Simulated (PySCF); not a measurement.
# NMR shielding calculation, with input and output: C3H8O3S

- system: C3H8O3S, SMILES CS(=O)(=O)CCO
- method: GIAO KT3/pcSseg-1 NMR shielding, non-relativistic, IEF-PCM chloroform (PySCF 2.14.0)

The geometry comes from this level: GFN2-xTB. Figures and captions count atoms from 1; the log counts them from 0 in places.

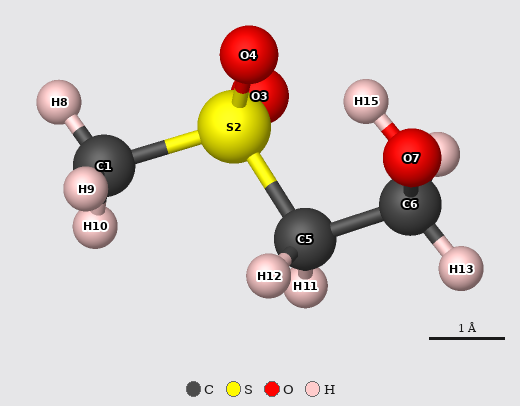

The structure as given in the input (ball-and-stick view, seen at a tilt; atoms are numbered from 1 in the order of the input). Bond lengths as drawn: C–C 1.53 Å, C–H 1.08 to 1.10 Å, C–O 1.40 Å, C–S 1.81 to 1.82 Å, H–O 0.97 Å and O–S 1.43 to 1.44 Å.

Input file
```
{"job": {"kind": "nmr", "xc": "KT3", "basis": "pcSseg-1", "pop": false, "solvent": "chloroform"}, "charge": 0, "multiplicity": 1}
C      2.193199     0.545565    -0.113763
S      0.715914    -0.304963     0.509348
O      1.005803    -1.704418     0.634165
O      0.263267     0.383262     1.693416
C     -0.537511    -0.086532    -0.794779
C     -1.887235    -0.423265    -0.163233
O     -2.310068     0.567054     0.724666
H      2.988365     0.393318     0.605355
H      1.963043     1.598635    -0.205186
H      2.457859     0.107840    -1.067003
H     -0.281557    -0.766854    -1.599700
H     -0.508584     0.949215    -1.120794
H     -2.662863    -0.495446    -0.932146
H     -1.793919    -1.399224     0.336381
H     -1.623370     0.667769     1.405623
```

The first line tells a small driver script what to run in PySCF; the rest is the geometry in Å.

Hardware: 1 CPU thread, shared host.

Run as:
```bash
OMP_NUM_THREADS=1 python <driver script> task.json out
```

What the program printed
```
coarse grid: 13104 points
cycle   1  E = -750.0680857445  dE =  1.469e+00  |g| = 1.410e+00  |ddm| = 3.601e+00
cycle   2  E = -748.6946636015  dE =  1.373e+00  |g| = 2.956e+00  |ddm| = 3.961e+00
cycle   3  E = -750.3956410863  dE = -1.701e+00  |g| = 3.774e-01  |ddm| = 3.267e+00
cycle   4  E = -750.4263105542  dE = -3.067e-02  |g| = 1.579e-01  |ddm| = 4.609e-01
cycle   5  E = -750.4310498434  dE = -4.739e-03  |g| = 5.320e-02  |ddm| = 1.394e-01
cycle   6  E = -750.4315611072  dE = -5.113e-04  |g| = 1.874e-02  |ddm| = 5.597e-02
cycle   7  E = -750.4316168502  dE = -5.574e-05  |g| = 7.830e-03  |ddm| = 1.823e-02
cycle   8  E = -750.4316282310  dE = -1.138e-05  |g| = 1.844e-03  |ddm| = 7.096e-03
cycle   9  E = -750.4316288332  dE = -6.022e-07  |g| = 5.755e-04  |ddm| = 1.955e-03
final grid: 121976 points
cycle  10  E = -750.5671637686  dE = -1.975e-04  |g| = 2.528e-02  |ddm| = 5.457e-02
cycle  11  E = -750.5668562294  dE =  3.075e-04  |g| = 4.786e-02  |ddm| = 5.571e-02
cycle  12  E = -750.5672605917  dE = -4.044e-04  |g| = 5.454e-03  |ddm| = 4.040e-02
cycle  13  E = -750.5672669632  dE = -6.372e-06  |g| = 1.389e-03  |ddm| = 5.316e-03
cycle  14  E = -750.5672672733  dE = -3.101e-07  |g| = 4.400e-04  |ddm| = 1.166e-03
cycle  15  E = -750.5672673122  dE = -3.889e-08  |g| = 4.597e-05  |ddm| = 3.929e-04
cycle  16  E = -750.5672673123  dE = -9.209e-11  |g| = 3.894e-05  |ddm| = 6.621e-05
cycle  17  E = -750.5672673126  dE = -3.083e-10  |g| = 1.060e-05  |ddm| = 3.791e-05
```

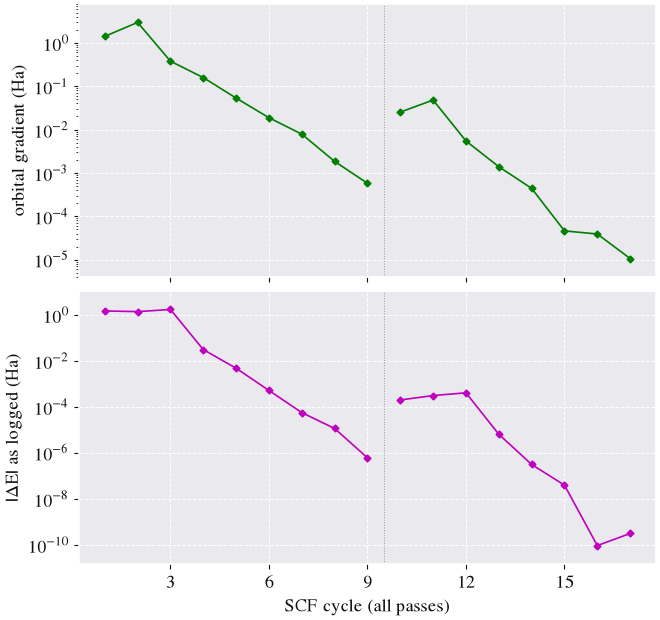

Convergence of the self-consistent field: orbital gradient and size of the energy change against the SCF cycle. The dotted line marks the change from a coarse to the final integration grid. The first 9 cycles use a coarse grid, the final grid takes over at cycle 10, and the field converges after 17 cycles in all.

```
converged SCF energy = -750.5672673126

GIAO shielding tensors (ppm)
atom      isotropic    diamagn.    paramagn.     s11        s22        s33       span
  0 C      137.202     255.073    -117.871    109.842    114.933    186.831     76.989
  1 S      225.092    1056.306    -831.213     90.026    224.976    360.275    270.250
  2 O      133.651     401.708    -268.056     74.820     93.247    232.886    158.066
  3 O      135.128     404.027    -268.899     95.884    109.367    200.133    104.249
  4 C      121.983     259.050    -137.067    105.459    112.461    148.028     42.570
  5 C      123.486     245.912    -122.426     94.787    108.194    167.476     72.690
  6 O      283.203     391.557    -108.354    266.203    274.119    309.287     43.084
  7 H       28.730      27.857       0.873     26.218     26.600     33.372      7.154
  8 H       28.917      31.024      -2.107     25.873     27.483     33.396      7.523
  9 H       28.916      30.390      -1.474     26.196     26.989     33.562      7.366
 10 H       28.772      33.085      -4.312     25.733     28.194     32.390      6.658
 11 H       28.521      33.662      -5.141     25.678     28.110     31.774      6.096
 12 H       27.489      28.410      -0.920     22.586     26.827     33.054     10.468
 13 H       26.716      30.398      -3.682     22.898     26.817     30.434      7.536
 14 H       28.002      33.674      -5.672     15.998     27.236     40.773     24.775
```

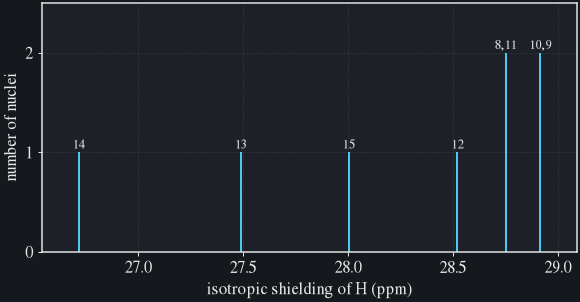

Isotropic shieldings of the hydrogen nuclei in this fixed geometry, labelled by atom number; shielding grows to the right, so chemical shift grows to the left. The least shielded is H14 (26.7 ppm), the most shielded H9 (28.9 ppm).

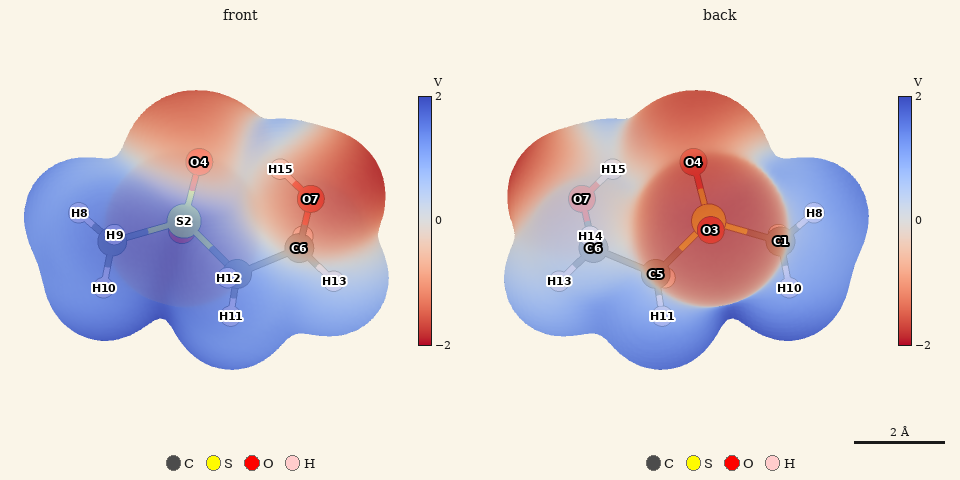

The molecular electrostatic potential painted on the density surface at 0.002 e/bohr³, seen face on and from behind; red is negative and blue positive. A positive charge is drawn to the negative regions and a negative charge to the positive ones. Its dipole moment is 5.16 D.

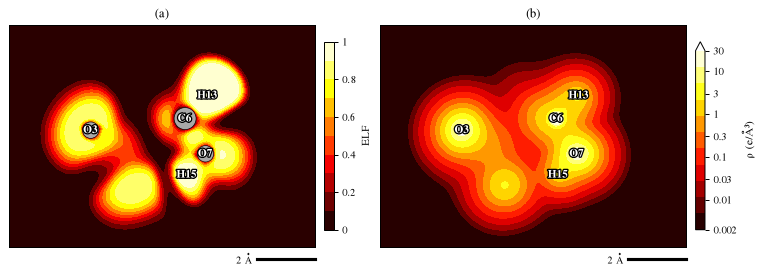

(a) ELF; (b) electron density on the plane of atoms O7, C6 and H13. Grey discs, where drawn, cover atomic cores. O–H (0.97 Å): ρ at the midpoint is about 3.7 e/Å³, with its minimum of 2.4 e/Å³ about 0.8 Å from O; the ELF climbs to about 1 towards the hydrogen, as it does in any bond to H; a covalent bond by its length.

Key numbers

```json
{"quantity": "outcome", "value": "converged"}
{"quantity": "total energy", "value": "−750.567267 hartree"}
{"quantity": "HOMO", "value": "−6.41 eV"}
{"quantity": "LUMO", "value": "0.17 eV"}
{"quantity": "dipole moment", "value": "5.16 D"}
{"quantity": "isotropic shielding, C", "value": "122.0 to 137.2 ppm"}
{"quantity": "isotropic shielding, S", "value": "225.1 ppm"}
{"quantity": "isotropic shielding, O", "value": "133.7 to 283.2 ppm"}
{"quantity": "isotropic shielding, H", "value": "26.7 to 28.9 ppm"}
{"quantity": "wall time", "value": "21 s"}
{"quantity": "peak memory", "value": "0.67 GiB"}
```

Hardware: one thread of AMD EPYC 7B13. The machine was shared with other jobs.
